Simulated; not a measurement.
**BGeH6 (doublet): density, localisation and related maps**

Input file:

```
crystal:
  periodic: [false, false, false]
  atoms:
    - {symbol: H, position_ang: [-1.521463, -0.103182, 1.387407]}
    - {symbol: B, position_ang: [0.087355, 0.210501, -1.217853]}
    - {symbol: Ge, position_ang: [-0.056149, -0.194061, 0.947263]}
    - {symbol: H, position_ang: [1.249383, 0.233211, -1.493955]}
    - {symbol: H, position_ang: [-0.689500, -0.516103, -1.761558]}
    - {symbol: H, position_ang: [0.820088, 0.803563, 1.712837]}
    - {symbol: H, position_ang: [-0.374979, 1.200471, -0.639552]}
    - {symbol: H, position_ang: [0.485264, -1.634401, 1.065311]}
basis:
  gaussian: {orbitals: def2-TZVPP}
magnetization: {spin_polarized: true, initial_magnetization: 1}
hamiltonian: {xc: pbe0, dispersion: d4}
output: {orbitals: {seedname: orbitals}}
```

Command:

```sh
dft run in.yaml --threads 4 --pin off --events-out ev --progress --plain --max-ram 9574MiB
```

The product side of a reaction path; geometry: PBE0-D4/def2-TZVP.

All numbers below come from an electronic-structure code, UKS PBE0-D4/def2-TZVPP.

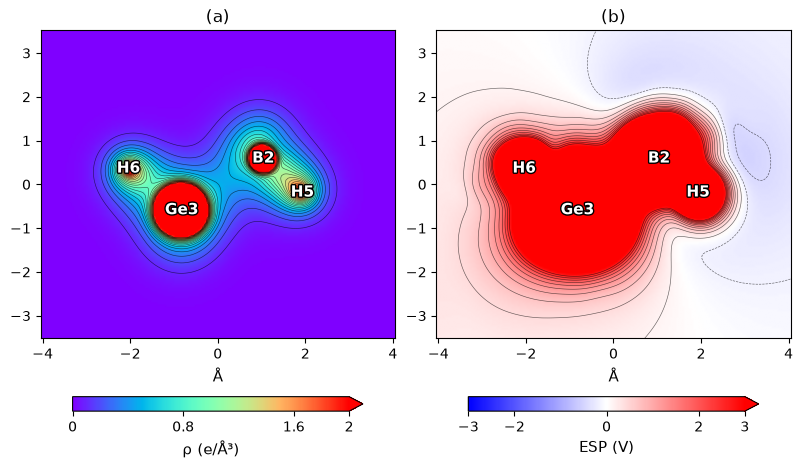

Figure 1. (a) total electron density; (b) molecular electrostatic potential on the plane of atoms B2, Ge3 and H6.

> Describe what can be read from this map.

The section cuts through B, Ge and H sites. Ge–B (2.21 Å): ρ at the midpoint is about 0.48 e/Å³. B–H (1.19 Å): ρ is about 1.2 e/Å³ halfway. Ge–H (1.53 Å): the density is about 1.1 e/Å³ at the midpoint. In this plane, outside the dense part of the molecule, the potential is most negative (−0.5 V) near H5.

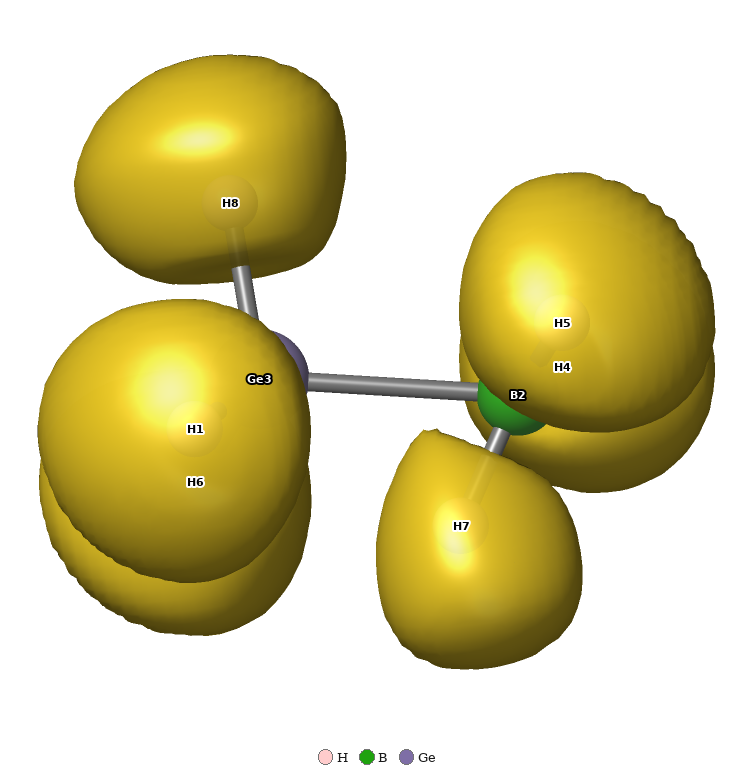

Figure 2. Isosurface of the ELF at 0.75 (yellow), seen from one side. Only the valence region is drawn (cores and ρ < 0.01 e/Å³ removed).

> Where are the electrons localised?

At this value the surface marks out six regions around hydrogen nuclei. Profiles from the grid: Ge–B (2.21 Å): the ELF peaks at about 0.70 in the valence shell of B, 1.0 Å from its nucleus, and is about 0.65 at the midpoint. B–H (1.19 Å): the ELF climbs to about 1 towards the hydrogen, as it does in any bond to H (a covalent bond by its length).

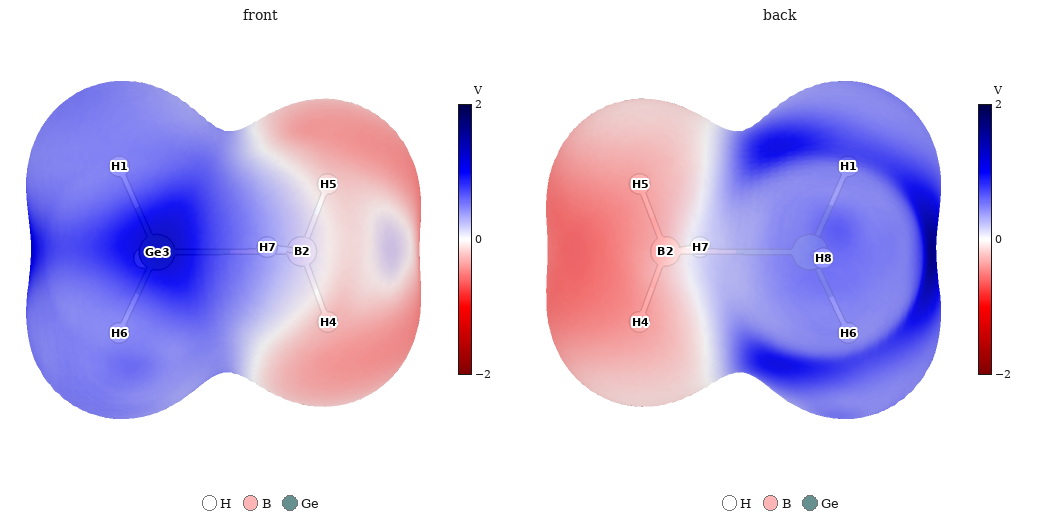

Figure 3. The molecular electrostatic potential painted on the density surface at 0.002 e/bohr³, seen from the front and from behind; the colour scale runs from red (negative) to blue (positive).

> Where is the surface potential most negative and most positive?

The most negative region (about −0.6 V, or −14 kcal/mol for a unit charge) lies over H5, the most positive (about +1.6 V, or +37 kcal/mol for a unit charge) over Ge3.

The PBE0-D4/def2-TZVPP run behind this (8 atoms in its input) took 6 s (wall time) on 4 threads of Intel Xeon at 2.5 GHz. The host was shared, so the time is rough. The program was a development build.
